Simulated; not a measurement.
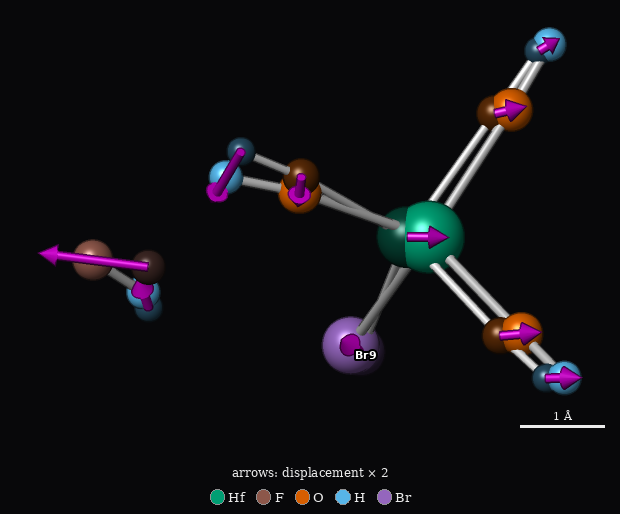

This is a relaxation of HfH₄O₃BrF. The starting structure is drawn faded, the final one solid; purple arrows show the displacements, magnified 2 times. The two geometries are superimposed by the best rigid fit.

The picture is a ball-and-stick view, seen at a tilt.

The run was meant to prepare an end point of a later path (reaction) calculation, from a guessed geometry; whether the relaxed structure still is that end point isn't judged here.

All numbers below come from an electronic-structure code, RHF/def2-SVP. Set-up: no spin polarisation; force threshold 0.03 eV/Å; at most 50 steps.

> What happened in the run?

Over 16 geometry steps the energy falls by 0.173 eV. The largest force component goes from 0.38 to 0.016 eV/Å. The forces were under the threshold at step 6 (counted from 0), but the run went on from there. The atom that moves furthest after the best rigid fit is the F atom (0.67 Å). Largest moves by element: F 0.67 Å, H 0.59 Å, O 0.29 Å, Br 0.26 Å, Hf 0.26 Å. Near-neighbour distances that change, for instance: F–Hf 3.184 → 4.090 Å, Br–Hf 2.686 → 2.604 Å, Hf–O 1.917 → 1.923 Å, F–H 0.910 → 0.905 Å. Bond angles that change, for instance: O–Hf–Br 126.6° → 105.0°, Hf–O–H 170.8° → 163.6°, O–Hf–Br 103.9° → 109.7°.

Limits of the set-up: the start holds two separate molecules, 2.7 Å apart at their closest, whose relative position is a soft coordinate and is computed without a dispersion correction; Hartree-Fock leaves out electron correlation.

A run of the calculation behind this (10 atoms in its input) needed 50 s (wall time) on 4 threads of Intel Xeon Platinum 8259CL (Skylake/Cascade Lake), with a peak memory of 0.39 GiB. Launch command: `dft run input.yaml --threads 4 --pin off --max-ram 5120MiB --backend cpu --events-out ev --progress --plain --runs-dir out`. The host was shared, and the program was a development build.
